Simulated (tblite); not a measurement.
**singlet C2H8B2N+ at 3 levels**

Wanted: a comparison of 3 runs (GFN1-xTB, GFN2-xTB, IPEA1-xTB) of singlet C2H8B2N+. The job is set up through an ASE script.

The results are computed with tblite 0.8.0.

17 further runs of the same task are left out: 17 set aside as unsound or not needed.

## Step 1: The structure to begin with

The species is C2H8B2N+ (13 atoms), meant as a singlet with charge +1. As SMILES of the parent species, `BN(B)C[CH2]`. Geometry: relaxed at GFN2-xTB. This is one conformer, not always the lowest. That shape belongs to the parent species and isn't relaxed for this state.

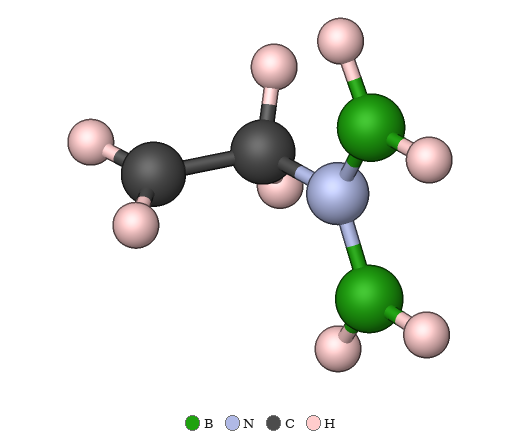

Viewed from a chosen angle; boron green, nitrogen light blue, carbon dark grey, hydrogen pink.

## Step 2: Energy and gradient at GFN1-xTB (run 1)

Input file calc.py:

```python
# GFN1-xTB energy and gradient with ASE
import json
import numpy as np
from ase import Atoms
from ase.units import Bohr
from tblite.ase import TBLite
from ase.units import kcal, mol as mol_
from ase.units import Debye

mol = Atoms(["B", "N", "B", "C", "C", "H", "H", "H", "H", "H", "H", "H", "H"], positions=Bohr * np.array([
    [-2.656010, -0.647534, 1.738076],
    [-0.261255, -0.921034, 0.593582],
    [1.802118, -2.139151, 1.765420],
    [0.128974, 0.216619, -1.894224],
    [0.851756, 2.901221, -1.740797],
    [-2.993251, -1.474610, 3.755453],
    [-4.277319, 0.392836, 0.643716],
    [3.743850, -2.270374, 0.703621],
    [1.543585, -3.015946, 3.773046],
    [1.587994, -0.846805, -2.925731],
    [-1.617379, 0.014381, -3.015512],
    [1.348565, 3.909560, -3.426867],
    [0.798390, 3.880836, 0.030179],
]))
start = mol.get_positions()

mol.calc = TBLite(
    method="GFN1-xTB",
    charge=1,
    multiplicity=1,
    accuracy=0.1,
    spin_polarization=1.0,
    verbosity=0,
)
print(f"E: {mol.get_potential_energy() / (kcal / mol_):.6f} kcal/mol")
print(f"Dipole: {np.linalg.norm(mol.get_dipole_moment()) / Debye:.4f} D")
print("Charges:", np.round(mol.get_charges(), 4))
print("Forces (eV/angstrom):")
for a, F in zip(mol, mol.get_forces()):
    print(f"{a.symbol:<2} {F[0]:11.6f} {F[1]:11.6f} {F[2]:11.6f}")
json.dump(dict(energy=mol.get_potential_energy(), forces=mol.get_forces().tolist(), dipole=mol.get_dipole_moment().tolist(), charges=mol.get_charges().tolist(),
               symbols=mol.get_chemical_symbols(), start=start.tolist(), final=mol.positions.tolist()), open("results.json", "w"))
```

On the command line:

```sh
$ python calc.py
```

What it wrote:

```text
E: -8744.977129 kcal/mol
Dipole: 4.2306 D
Charges: [ 0.3236 -0.3339  0.3303  0.094   0.1492 -0.0177 -0.0486 -0.0413 -0.0028
  0.1403  0.1579  0.1247  0.1243]
Forces (eV/angstrom):
B    -0.611784   -0.021238    0.262696
N     0.086058    0.444148   -0.649975
B     0.388858   -0.248577    0.003043
C     0.563879    1.235630    0.856705
C    -0.709607   -1.809886   -0.445509
H     0.013392   -0.129385    0.268355
H    -0.216824    0.122665   -0.164734
H     0.258219   -0.070623   -0.143505
H    -0.094185   -0.084686    0.294315
H     0.039805    0.024294   -0.227351
H     0.073344    0.101217   -0.108990
H     0.146806    0.222530   -0.266266
H     0.062041    0.213910    0.321216
```

It took 0.51 s on 1 thread of Intel Xeon at 2.50GHz (Skylake/Cascade Lake), shared host.

## Step 3: Energy and gradient at GFN2-xTB (run 2)

Input file xtb_job.py:

```python
import json
import numpy as np
from ase import Atom, Atoms
from tblite.ase import TBLite
from ase.units import kJ, mol as mol_
from ase.units import Debye

system = Atoms([
    Atom("B", (-1.405500, -0.342660, 0.919750)),
    Atom("N", (-0.138250, -0.487390, 0.314110)),
    Atom("B", (0.953640, -1.131990, 0.934220)),
    Atom("C", (0.068250, 0.114630, -1.002380)),
    Atom("C", (0.450730, 1.535260, -0.921190)),
    Atom("H", (-1.583960, -0.780330, 1.987300)),
    Atom("H", (-2.263460, 0.207880, 0.340640)),
    Atom("H", (1.981160, -1.201430, 0.372340)),
    Atom("H", (0.816830, -1.595970, 1.996610)),
    Atom("H", (0.840330, -0.448110, -1.548230)),
    Atom("H", (-0.855880, 0.007610, -1.595740)),
    Atom("H", (0.713630, 2.068850, -1.813420)),
    Atom("H", (0.422490, 2.053650, 0.015970)),
])
start = system.get_positions()

system.calc = TBLite(
    method="GFN2-xTB",
    charge=1,
    multiplicity=1,
    accuracy=0.1,
    spin_polarization=1.0,
    verbosity=0,
)
print(f"Potential energy: {system.get_potential_energy() / (kJ / mol_):.6f} kJ/mol")
print(f"Dipole: {np.linalg.norm(system.get_dipole_moment()) / Debye:.4f} D")
print("Charges:", np.round(system.get_charges(), 4))
print("Forces (eV/angstrom):")
for a, F in zip(system, system.get_forces()):
    print(f"{a.symbol:<2} {F[0]:11.6f} {F[1]:11.6f} {F[2]:11.6f}")
json.dump(dict(energy=system.get_potential_energy(), forces=system.get_forces().tolist(), dipole=system.get_dipole_moment().tolist(), charges=system.get_charges().tolist(),
               symbols=system.get_chemical_symbols(), start=start.tolist(), final=system.positions.tolist()), open("results.json", "w"))
```

On the command line:

```sh
$ python xtb_job.py
```

What it wrote:

```text
Potential energy: -34806.383043 kJ/mol
Dipole: 3.6712 D
Charges: [ 0.2335 -0.1504  0.2341 -0.0111  0.0064  0.0014 -0.0399 -0.0298  0.0202
  0.1961  0.214   0.1641  0.1614]
Forces (eV/angstrom):
B    -0.299818   -0.054056    0.031198
N     0.046678    0.015610   -0.075772
B     0.062066   -0.057534   -0.244470
C     0.636816    1.672618    1.461658
C    -0.715248   -1.910268   -0.663658
H     0.010796    0.036808   -0.044606
H    -0.010953   -0.056903    0.022201
H    -0.015955   -0.085387    0.037427
H     0.009943    0.050572   -0.017517
H     0.072402   -0.013671   -0.299845
H     0.024510    0.086589   -0.241237
H     0.100724    0.175660   -0.230255
H     0.078038    0.139963    0.264878
```

Run time: 0.54 s. Hardware: 1 thread of Intel Xeon at 2.50GHz (Skylake/Cascade Lake), shared host.

## Step 4: Energy and gradient at IPEA1-xTB (run 3)

Input file run.py:

```python
import json
import numpy as np
from ase import Atoms
from ase.units import Bohr
from tblite.ase import TBLite
from ase.units import kcal, mol as mol_
from ase.units import Debye

atoms = Atoms(["B", "N", "B", "C", "C", "H", "H", "H", "H", "H", "H", "H", "H"], positions=Bohr * np.array([
    [-2.656010, -0.647534, 1.738076],
    [-0.261255, -0.921034, 0.593582],
    [1.802118, -2.139151, 1.765420],
    [0.128974, 0.216619, -1.894224],
    [0.851756, 2.901221, -1.740797],
    [-2.993251, -1.474610, 3.755453],
    [-4.277319, 0.392836, 0.643716],
    [3.743850, -2.270374, 0.703621],
    [1.543585, -3.015946, 3.773046],
    [1.587994, -0.846805, -2.925731],
    [-1.617379, 0.014381, -3.015512],
    [1.348565, 3.909560, -3.426867],
    [0.798390, 3.880836, 0.030179],
]))
start = atoms.get_positions()

atoms.calc = TBLite(
    method="IPEA1-xTB",
    charge=1,
    multiplicity=1,
    accuracy=0.1,
    spin_polarization=1.0,
)
print(f"E: {atoms.get_potential_energy() / (kcal / mol_):.6f} kcal/mol")
print(f"Dipole: {np.linalg.norm(atoms.get_dipole_moment()) / Debye:.4f} D")
for a, q in zip(atoms, atoms.get_charges()):
    print(f"{a.symbol}{a.index + 1} {q:+.4f}")
print("Forces (eV/angstrom):")
for a, F in zip(atoms, atoms.get_forces()):
    print(f"{a.symbol:<2} {F[0]:11.6f} {F[1]:11.6f} {F[2]:11.6f}")
json.dump(dict(energy=atoms.get_potential_energy(), forces=atoms.get_forces().tolist(), dipole=atoms.get_dipole_moment().tolist(), charges=atoms.get_charges().tolist(),
               symbols=atoms.get_chemical_symbols(), start=start.tolist(), final=atoms.positions.tolist()), open("results.json", "w"))
```

On the command line:

```sh
$ python run.py
```

What it wrote:

```text
------------------------------------------------------------
  cycle        total energy    energy error   density error
------------------------------------------------------------
      1     -15.63748606632  -1.5929863E+01   3.4615041E-01
      2     -15.73595714470  -9.8471078E-02   2.2560244E-01
      3     -15.65302869192   8.2928453E-02   1.3635312E-01
      4     -15.77503523019  -1.2200654E-01   5.6713177E-02
      5     -15.82218568087  -4.7150451E-02   1.6812674E-02
      6     -15.82587618604  -3.6905052E-03   3.5392357E-03
      7     -15.82594709010  -7.0904060E-05   2.2540474E-03
      8     -15.82596733509  -2.0244986E-05   1.1179167E-03
      9     -15.82597923255  -1.1897462E-05   3.1847508E-05
     10     -15.82597923145   1.1047021E-09   2.5168855E-05
     11     -15.82597924054  -9.0893479E-09   2.6789786E-06
     12     -15.82597924059  -5.7458038E-11   1.4898080E-06
------------------------------------------------------------

 total:                                   0.032 sec
E: -9930.951907 kcal/mol
Dipole: 8.0967 D
B1 +0.0304
N2 -0.1324
B3 +0.0329
C4 +0.0761
C5 +0.1539
H6 +0.0284
H7 +0.0167
H8 +0.0187
H9 +0.0319
H10 +0.1888
H11 +0.2041
H12 +0.1770
H13 +0.1735
Forces (eV/angstrom):
B    -1.312656    0.066519    0.632992
N     0.060835    0.627698   -1.212621
B     1.112424   -0.702403    0.509333
C     0.908690    2.319571    0.937611
C    -1.149261   -2.982881   -0.656670
H     0.007036   -0.246495    0.516861
H    -0.334894    0.281350   -0.390685
H     0.419102    0.008581   -0.373563
H    -0.165901   -0.177747    0.527256
H    -0.205502    0.233940   -0.307040
H     0.410307    0.220795   -0.228883
H     0.120675    0.177852   -0.256706
H     0.129144    0.173221    0.302114
```

Wall time 0.45 s (1 thread of Intel Xeon at 2.50GHz (Skylake/Cascade Lake), shared host).

## Step 5: The series

```tsv
run	level	energy (Eh)	largest force (eV/Å)	wall time
1	GFN1-xTB	-13.936008	1.994	0.51 s
2	GFN2-xTB	-13.257051	2.311	0.54 s
3	IPEA1-xTB	-15.825979	3.263	0.45 s
```

## Step 6: Outcome

| quantity | value |
| --- | --- |
| run 3: total energy | -15.82598 Eh |
| run 3: largest force on an atom | 3.263 eV/Å |

In words: Force-field and semi-empirical energies have zeros of their own, so their totals don't compare. All runs together took 1.5 s, the longest 0.54 s.
